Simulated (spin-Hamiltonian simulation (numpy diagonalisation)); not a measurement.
# Zero-field µSR signal of a muon near ¹H

Without an applied field, a muon's spin precesses in the fields of nearby nuclear moments. The curve is computed for a muon at rest with one ¹H nucleus 1.21 Å away, averaged over a powder.

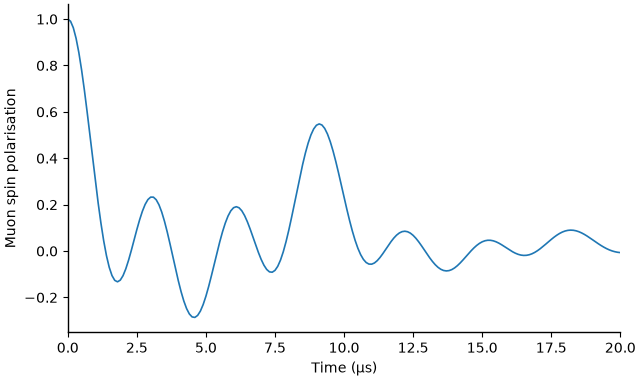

The polarisation first falls to −0.13 at 1.8 µs. Three frequencies in the ratio 1 : 2 : 3 make up the signal, 0.109, 0.218 and 0.327 MHz. The middle one is the dipolar frequency (μ₀/4π) h γ_μ γ_n / r³ with both γ in Hz/T, so the distance follows from it: 1.21 Å. For this arrangement of nuclei a share of 0.17 doesn't oscillate. The whole curve is multiplied by a slow Gaussian damping (0.12 µs⁻¹) that stands for all other nuclei, so it tends to zero at long times.
